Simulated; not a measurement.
For Ag in [Kr] 4d10 5s1, the spin moment of the 5s shell is fixed at a series of values. Computed with the in-house radial solver: scalar-relativistic Kohn-Sham, PBE, spin-polarised, spherical densities, point nucleus. Wanted, and plotted below: the energy and the exchange splitting.

The energy falls with the moment, to −0.189 eV at M = 1 μB, the largest moment run; with one electron or hole in the shell the exact energy would hardly depend on M, so most of the fall is the functional's fractional-spin error. A fit E = −I M²/4 gives an exchange integral I of about 0.76 eV, and the exchange splitting grows nearly in proportion to M, to 0.776 eV (0.78 eV per μB).

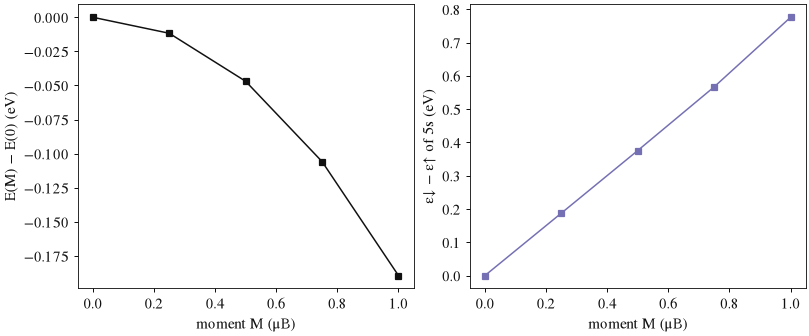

Run times: 5 timed runs behind this needed 0.23 to 0.25 s of wall time each (median 0.24 s), on one thread (processor not recorded).
